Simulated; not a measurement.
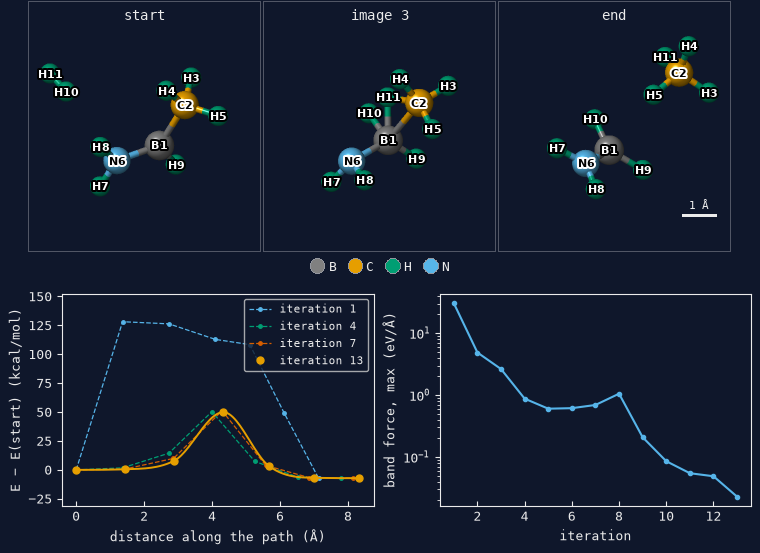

NEB run on CH8BN, made up at the start of CH$_{6}$BN and H$_{2}$. Images are numbered from 0 (start) to 6 (end). The plot follows the band through its iterations. Style: ball-and-stick. Shown at a tilt.

Level of theory: RKS B3LYP-D4/6-31G*. Settings: 5 movable images; climbing image; force threshold 0.03 eV/Å; iteration limit 60; starting path through a guess of the saddle point.

### How did the profile develop, and is the result final?

The result is final at these settings. The band converged in 13 iterations. The largest component of the band force went from 30 to 0.023 eV/Å. The climbing image converged on the top of the path. Its vibrational analysis gives one imaginary mode (1186i cm⁻¹), as a transition state must have. The first iteration put the highest image at 128.2 kcal/mol. Forward barrier 49.9 kcal/mol, backward barrier 57.1 kcal/mol, with image 3 at the top; the reaction energy is −7.1 kcal/mol.

Limits of the set-up: the start holds two separate molecules, 2.8 Å apart at their closest, whose relative position is a soft coordinate.

Wall time of the runs: B3LYP-D4/6-31G* vibrational analysis, 83 s; B3LYP-D4/6-31G* path search (11 atoms), 1.9 min. They ran on one thread of Arm Neoverse V2. Each time covers all that its run computed. The hosts were shared with other jobs. The program was a development build.
